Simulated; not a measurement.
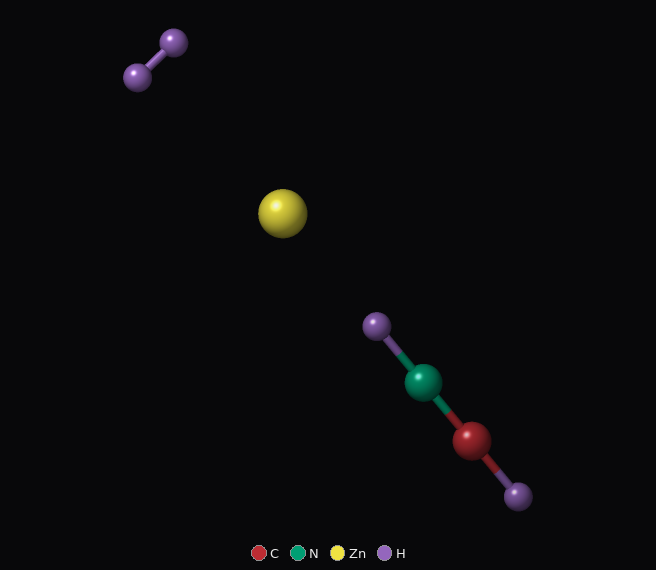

State: charge +1, singlet. Computed geometry: PBE0-D4/def2-TZVP optimisation. No frequency run is at hand to confirm it as a minimum. Method: RKS PBE-D4/def2-TZVPP.

Estimate the dispersion correction.

Answer. −7.3 kJ/mol.

Cost: a run of the PBE-D4/def2-TZVPP calculation behind this (7 atoms in its input) took 2 s of wall time on 2 threads of Arm Neoverse V1. The host was shared, so the time is rough. The program was a development build.
